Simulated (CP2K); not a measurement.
# C2H7BF− (SMILES CC[BH2-]F): PM3

Aim: the energy difference between two shapes of C2H7BF− at PM3, from 2 runs. 

Program for the calculation: CP2K 2026.2.

3 further runs of the same task are left out: 1 that didn't finish, 2 set aside as unsound or not needed.

### 1 The system as given

C2H7BF− has 11 atoms, charge -1, and is taken as a singlet. SMILES: `CC[BH2-]F`. Geometry: relaxed at GFN2-xTB. This is one conformer, not always the lowest.

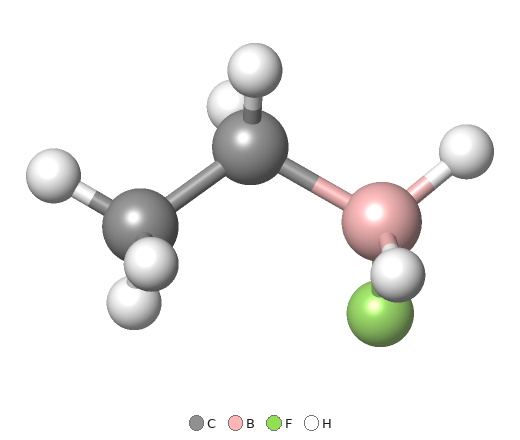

Viewed from a chosen angle; carbon grey, boron pink, fluorine green, hydrogen white.

### 2 Energy and forces at PM3

run.inp reads:

```
&GLOBAL
    PROJECT_NAME run
    RUN_TYPE ENERGY_FORCE
    PRINT_LEVEL MEDIUM
&END GLOBAL

&FORCE_EVAL
    METHOD Quickstep
    &DFT
        CHARGE -1
        MULTIPLICITY 1
        &QS
            METHOD PM3
            EPS_DEFAULT 1.0E-10
            &SE
                &COULOMB
                    CUTOFF [angstrom] 50
                    RC_RANGE [angstrom] 0
                &END COULOMB
                &EXCHANGE
                    CUTOFF [angstrom] 50
                    RC_RANGE [angstrom] 0
                &END EXCHANGE
            &END SE
        &END QS
        &POISSON
            PERIODIC NONE
            POISSON_SOLVER ANALYTIC
        &END POISSON
        &SCF
            SCF_GUESS ATOMIC
            EPS_SCF 1.0E-06
            MAX_SCF 100
            ADDED_MOS 4
            &DIAGONALIZATION
                ALGORITHM STANDARD
            &END DIAGONALIZATION
            &MIXING
                METHOD DIRECT_P_MIXING
                ALPHA 0.4
            &END MIXING
        &END SCF
        &PRINT
            &MOMENTS
                PERIODIC F
                REFERENCE COM
                MAX_MOMENT 1
            &END MOMENTS
            &MO ON
                ENERGIES T
                OCCUPATION_NUMBERS T
                NDIGITS 6
                &EACH
                    QS_SCF 0
                &END EACH
                ADD_LAST NUMERIC
            &END MO
            &HIRSHFELD OFF
            &END HIRSHFELD
        &END PRINT
    &END DFT
    &SUBSYS
        &CELL
            ABC [angstrom] 13 14.2 13.2
            PERIODIC NONE
        &END CELL
        &COORD
            C      0.096000     1.284030    -0.357060
            C      0.278830    -0.218050    -0.545740
            B     -0.225140    -1.115610     0.748240
            F     -1.659860    -0.967280     0.902980
            H      0.671580     1.627040     0.503160
            H      0.413920     1.865690    -1.234170
            H     -0.953120     1.504460    -0.165310
            H     -0.267490    -0.519460    -1.447760
            H      1.340010    -0.421220    -0.744590
            H      0.302070    -0.735300     1.786050
            H      0.003190    -2.304290     0.554200
        &END COORD
        &TOPOLOGY
            &CENTER_COORDINATES
            &END CENTER_COORDINATES
        &END TOPOLOGY
    &END SUBSYS
    &PRINT
        &FORCES ON
        &END FORCES
    &END PRINT
&END FORCE_EVAL
```

Started as:

```sh
OMP_NUM_THREADS=1 cp2k.psmp -i run.inp > run.out 2>&1
```

Log:

```text
CP2K| version string:                                       CP2K version 2026.2
 CP2K| Input file name                                                   run.inp

 GLOBAL| Basis set file name                                           BASIS_SET
 GLOBAL| Potential file name                                           POTENTIAL
 GLOBAL| Coordinate file name                                      __STD_INPUT__
 GLOBAL| Method name                                                        CP2K
 GLOBAL| Project name                                                        run
 GLOBAL| Run type                                                   ENERGY_FORCE
 GLOBAL| FFT library                                                       FFTW3
 GLOBAL| Diagonalization library                                       ScaLAPACK
 GLOBAL| Global print level                                               MEDIUM
 GLOBAL| Total number of message passing processes                             1
 GLOBAL| Number of threads for this process                                    1
 GLOBAL| CPU model name                                 Intel(R) Xeon(R) 6975P-C

 CELL| Volume [angstrom^3]:                                          2436.720000
 CELL| Vector a [angstrom]:      13.000     0.000     0.000   |a| =    13.000000
 CELL| Vector b [angstrom]:       0.000    14.200     0.000   |b| =    14.200000
 CELL| Vector c [angstrom]:       0.000     0.000    13.200   |c| =    13.200000
 CELL| Angle (b,c), alpha [degree]:                                    90.000000
 CELL| Angle (a,c), beta  [degree]:                                    90.000000
 CELL| Angle (a,b), gamma [degree]:                                    90.000000
 CELL| Numerically orthorhombic:                                             YES
 CELL| Periodicity                                                          NONE

 GENERATE|  Preliminary Number of Bonds generated:                             0
 GENERATE|  Achieved consistency in connectivity generation.

                                   2008 - 2015

 SEMIEMPIRICAL|                             Coulomb Integral cutoff/taper values
 SEMIEMPIRICAL| Cutoff [a.u.]                                             94.486
 SEMIEMPIRICAL| Taper  [a.u.]                                             94.486
 SEMIEMPIRICAL| Range  [a.u.]                                              0.000

 SEMIEMPIRICAL|                            Exchange Integral cutoff/taper values
 SEMIEMPIRICAL| Cutoff [a.u.]                                             94.486
 SEMIEMPIRICAL| Taper  [a.u.]                                             94.486
 SEMIEMPIRICAL| Range  [a.u.]                                              0.000

 ATOMIC KIND INFORMATION

  1. Atomic kind: C                                     Number of atoms:       2

     Orbital Basis Set                                             Carbon_STO-6G

       Number of orbital shell sets:                                           2
       Number of orbital shells:                                               2
       Number of primitive Cartesian functions:                               12
       Number of Cartesian basis functions:                                    4
       Number of spherical basis functions:                                    4
       Norm type:                                                              2

     AE Potential information for                                         Carbon
       Gaussian exponent of the core charge distribution:               3.373250
       Electronic configuration (s p d ...):                       2   2   0   0

  2. Atomic kind: B                                     Number of atoms:       1

     Orbital Basis Set                                              Boron_STO-6G

       Number of orbital shell sets:                                           2
       Number of orbital shells:                                               2
       Number of primitive Cartesian functions:                               12
       Number of Cartesian basis functions:                                    4
       Number of spherical basis functions:                                    4
       Norm type:                                                              2

     AE Potential information for                                          Boron
       Gaussian exponent of the core charge distribution:               2.974420
       Electronic configuration (s p d ...):                       2   1   0   0

  3. Atomic kind: F                                     Number of atoms:       1

     Orbital Basis Set                                           Fluorine_STO-6G

       Number of orbital shell sets:                                           2
       Number of orbital shells:                                               2
       Number of primitive Cartesian functions:                               12
       Number of Cartesian basis functions:                                    4
       Number of spherical basis functions:                                    4
       Norm type:                                                              2

     AE Potential information for                                       Fluorine
       Gaussian exponent of the core charge distribution:               3.858025
       Electronic configuration (s p d ...):                       2   5   0   0

  4. Atomic kind: H                                     Number of atoms:       7

     Orbital Basis Set                                           Hydrogen_STO-6G

       Number of orbital shell sets:                                           1
       Number of orbital shells:                                               1
       Number of primitive Cartesian functions:                                6
       Number of Cartesian basis functions:                                    1
       Number of spherical basis functions:                                    1
       Norm type:                                                              2

     AE Potential information for                                       Hydrogen
       Gaussian exponent of the core charge distribution:              12.500000
       Electronic configuration (s p d ...):                       1   0   0   0

 MOLECULE KIND INFORMATION

 All atoms are their own molecule, skipping detailed information

 TOTAL NUMBERS AND MAXIMUM NUMBERS

  Total number of            - Atomic kinds:                                   4
                             - Atoms:                                         11
                             - Shell sets:                                    15
                             - Shells:                                        15
                             - Primitive Cartesian functions:                 90
                             - Cartesian basis functions:                     23
                             - Spherical basis functions:                     23

  Maximum angular momentum of the orbital basis functions:                     1

 MODULE QUICKSTEP: ATOMIC COORDINATES IN ANGSTROM

   Atom Kind Element         X             Y             Z       Z(eff)     Mass
      1    1 C     6      6.755925      8.603330      6.073795   4.0000  12.0107
      2    1 C     6      6.938755      7.101250      5.885115   4.0000  12.0107
      3    2 B     5      6.434785      6.203690      7.179095   3.0000  10.8110
      4    3 F     9      5.000065      6.352020      7.333835   7.0000  18.9984
      5    4 H     1      7.331505      8.946340      6.934015   1.0000   1.0079
      6    4 H     1      7.073845      9.184990      5.196685   1.0000   1.0079
      7    4 H     1      5.706805      8.823760      6.265545   1.0000   1.0079
      8    4 H     1      6.392435      6.799840      4.983095   1.0000   1.0079
      9    4 H     1      7.999935      6.898080      5.686265   1.0000   1.0079
     10    4 H     1      6.961995      6.584000      8.216905   1.0000   1.0079
     11    4 H     1      6.663115      5.015010      6.985055   1.0000   1.0079

 SCF PARAMETERS         Density guess:                                    ATOMIC
                        --------------------------------------------------------
                        max_scf:                                             100
                        max_scf_history:                                       0
                        max_diis:                                              4
                        --------------------------------------------------------
                        eps_scf:                                        1.00E-06
                        eps_scf_history:                                0.00E+00
                        eps_diis:                                       1.00E-01
                        eps_eigval:                                     1.00E-05
                        --------------------------------------------------------
                        level_shift [a.u.]:                             0.000000
                        added MOs                                         4    0
                        --------------------------------------------------------
                        Mixing method:                           DIRECT_P_MIXING
                        --------------------------------------------------------
                        No outer SCF

 PW_GRID| Information for grid number                                          1
 PW_GRID| Cutoff [a.u.]                                                      1.0
 PW_GRID| spherical cutoff:                                                   NO
 PW_GRID|   Bounds   1             -6       5                Points:          12
 PW_GRID|   Bounds   2             -7       7                Points:          15
 PW_GRID|   Bounds   3             -6       5                Points:          12
 PW_GRID| Volume element (a.u.^3)   7.613         Volume (a.u.^3)     16443.8018
 PW_GRID| Grid span                                                    FULLSPACE

 POISSON| Solver                                                        ANALYTIC
 POISSON| Periodicity                                                       NONE

 Extrapolation method: initial_guess

 Number of electrons:                                                         26
 Number of occupied orbitals:                                                 13
 Number of molecular orbitals:                                                17

 Number of orbital functions:                                                 23
 Number of independent orbital functions:                                     23

 SCF WAVEFUNCTION OPTIMIZATION

  Step     Update method      Time    Convergence         Total energy    Change
  ------------------------------------------------------------------------------
     1 P_Mix/Diag. 0.40E+00    0.0     0.83852844       -25.3976680274 -2.54E+01
     2 P_Mix/Diag. 0.40E+00    0.0     0.50454167       -27.2234431435 -1.83E+00
     3 P_Mix/Diag. 0.40E+00    0.0     0.30274070       -28.5971285335 -1.37E+00
     4 P_Mix/Diag. 0.40E+00    0.0     0.18504220       -29.5266530301 -9.30E-01
     5 P_Mix/Diag. 0.40E+00    0.0     0.12314022       -30.1245477719 -5.98E-01
     6 P_Mix/Diag. 0.40E+00    0.0     0.08283585       -30.4988623026 -3.74E-01
     7 DIIS/Diag.  0.10E-01    0.0     0.12749948       -30.7296538670 -2.31E-01
     8 P_Mix/Diag. 0.40E+00    0.0     0.00444931       -31.0885173266 -3.59E-01
     9 DIIS/Diag.  0.37E-03    0.0     0.00601054       -31.0885271222 -9.80E-06
    10 DIIS/Diag.  0.70E-03    0.0     0.00265758       -31.0885566184 -2.95E-05
    11 DIIS/Diag.  0.93E-03    0.0     0.00090607       -31.0885490441  7.57E-06
    12 DIIS/Diag.  0.74E-03    0.0     0.00301659       -31.0885534362 -4.39E-06
    13 DIIS/Diag.  0.11E-02    0.0     0.00980319       -31.0885424289  1.10E-05
    14 DIIS/Diag.  0.32E-04    0.0     0.00014923       -31.0885633778 -2.09E-05
    15 DIIS/Diag.  0.10E-04    0.0     0.00003625       -31.0885633913 -1.35E-08
    16 DIIS/Diag.  0.24E-05    0.0     0.00001497       -31.0885633930 -1.67E-09
    17 DIIS/Diag.  0.90E-06    0.0     0.00000372       -31.0885633931 -1.21E-10
    18 DIIS/Diag.  0.13E-06    0.0     0.00000049       -31.0885633931 -1.01E-11

  *** SCF run converged in    18 steps ***

  Core-core repulsion energy [eV]:                           1524.10556932120107
  Core Hamiltonian energy [eV]:                             -1382.98958836808993
  Two-electron integral energy [eV]:                        -1974.15762598488732
  Electronic energy [eV]:                                   -2370.06840136053370

  Total energy [eV]:                                         -845.96283203933240

  Atomic reference energy [eV]:                               840.94021637642220
  Heat of formation [kcal/mol]:                              -115.82427791252243

 MO| EIGENVALUES AND OCCUPATION NUMBERS
 MO|
 MO|  Index      Eigenvalue [a.u.]        Eigenvalue [eV]             Occupation
 MO|      1              -1.069192             -29.094197               2.000000
 MO|      2              -0.655227             -17.829644               2.000000
 MO|      3              -0.513522             -13.973638               2.000000
 MO|      4              -0.383826             -10.444430               2.000000
 MO|      5              -0.372278             -10.130204               2.000000
 MO|      6              -0.350940              -9.549574               2.000000
 MO|      7              -0.330253              -8.986636               2.000000
 MO|      8              -0.317128              -8.629495               2.000000
 MO|      9              -0.308509              -8.394962               2.000000
 MO|     10              -0.260649              -7.092630               2.000000
 MO|     11              -0.240071              -6.532655               2.000000
 MO|     12              -0.168029              -4.572314               2.000000
 MO|     13              -0.153081              -4.165557               2.000000
 MO|     14               0.307157               8.358174               0.000000
 MO|     15               0.323202               8.794775               0.000000
 MO|     16               0.328281               8.932982               0.000000
 MO|     17               0.330128               8.983240               0.000000
 MO| Sum:                                                              26.000000
 MO| E(Fermi):           -0.153081 a.u.         -4.165557 eV
 MO| Band gap:            0.460239 a.u.         12.523731 eV

 POPULATION ANALYSIS

  # Atom   Element   Kind        Atomic population                    Net charge
       1      C         1                 4.084245                     -0.084245
       2      C         1                 4.206527                     -0.206527
       3      B         2                 3.045850                     -0.045850
       4      F         3                 7.363967                     -0.363967
       5      H         4                 0.985605                      0.014395
       6      H         4                 1.022887                     -0.022887
       7      H         4                 0.973614                      0.026386
       8      H         4                 0.995360                      0.004640
       9      H         4                 1.003829                     -0.003829
      10      H         4                 1.156350                     -0.156350
      11      H         4                 1.161766                     -0.161766
 # Total charge                          26.000000                     -1.000000

 SE_DIPOLE| Dipole type                                             non-periodic
 SE_DIPOLE| Moment [a.u.]          -0.18141040      -1.24371393       0.83449564
 SE_DIPOLE| Moment [Debye]         -0.46109921      -3.16120519       2.12107614
 SE_DIPOLE| Derivative [a.u.]       0.00000000       0.00000000       0.00000000

 ENERGY| Total FORCE_EVAL ( QS ) energy [hartree]            -31.088563393129824

 FORCES| Atomic forces [hartree/bohr]
 FORCES|   Atom     x               y               z               |f|
 FORCES|      1  1.67842180E-03 -2.13052498E-02  8.19776764E-04   2.13869774E-02
 FORCES|      2  1.13943443E-03  1.16573376E-02  6.03859176E-03   1.31778762E-02
 FORCES|      3 -3.11466438E-02  1.35209693E-02 -7.48386161E-03   3.47697888E-02
 FORCES|      4  2.44630698E-02 -2.06827696E-03 -3.06608444E-03   2.47410676E-02
 FORCES|      5  2.19609481E-03  3.08382857E-03  3.04159438E-03   4.85634919E-03
 FORCES|      6 -1.50254220E-05  4.55807968E-07  1.74525456E-04   1.75171647E-04
 FORCES|      7 -4.84772994E-03  2.68710158E-03  7.99335686E-04   5.59999447E-03
 FORCES|      8 -2.84250130E-03 -4.58361225E-03 -5.13553967E-05   5.39369561E-03
 FORCES|      9  1.26642405E-03 -3.34543976E-03  1.94498665E-03   4.07170359E-03
 FORCES|     10  2.99303965E-03 -5.52077254E-03 -5.55871857E-03   8.38668993E-03
 FORCES|     11  5.11541591E-03  5.87365845E-03  3.34120932E-03   8.47531848E-03
 FORCES| Sum    -4.16333634E-16 -2.77555756E-16  2.77555756E-16
 FORCES| Total atomic force                                       5.72195850E-16

 MEMORY| Estimated peak process memory [MiB]                                 187

 -------------------------------------------------------------------------------
 ----                             MULTIGRID INFO                            ----
 -------------------------------------------------------------------------------
 total grid count     :          1806              cutoff [a.u.]            1.00

 -------------------------------------------------------------------------------
 -                                                                             -
 -                                T I M I N G                                  -
 -                                                                             -
 -------------------------------------------------------------------------------
 SUBROUTINE                       CALLS  ASD         SELF TIME        TOTAL TIME
                                MAXIMUM       AVERAGE  MAXIMUM  AVERAGE  MAXIMUM
 CP2K                                 1  1.0    0.003    0.003    0.034    0.034
 qs_forces                            1  2.0    0.000    0.000    0.027    0.027
 qs_energies                          1  3.0    0.000    0.000    0.025    0.025
 scf_env_do_scf                       1  4.0    0.000    0.000    0.024    0.024
 scf_env_do_scf_inner_loop           18  5.0    0.001    0.001    0.024    0.024
 qs_scf_new_mos                      18  6.0    0.000    0.000    0.017    0.017
 calculate_dm_sparse                 18  7.0    0.000    0.000    0.010    0.010
 cp_dbcsr_plus_fm_fm_t               18  8.0    0.000    0.000    0.010    0.010
 dbcsr_multiply_generic              18  9.0    0.000    0.000    0.007    0.007
 rebuild_ks_matrix                   19  6.8    0.000    0.000    0.005    0.005
 build_se_fock_matrix                19  7.8    0.000    0.000    0.005    0.005
 qs_ks_update_qs_env                 18  6.0    0.000    0.000    0.005    0.005
 make_m2s                            36 10.0    0.000    0.000    0.004    0.004
 build_fock_matrix_coulomb           19  8.8    0.001    0.001    0.004    0.004
 qs_init_subsys                       1  2.0    0.000    0.000    0.003    0.003
 -------------------------------------------------------------------------------

 -------------------------------------------------------------------------------
```

It took 0.92 s on 1 thread of Intel Xeon 6975P-C (Granite Rapids), shared host; peak memory 0.18 GiB.

(Part 1 of 2 ends here.)
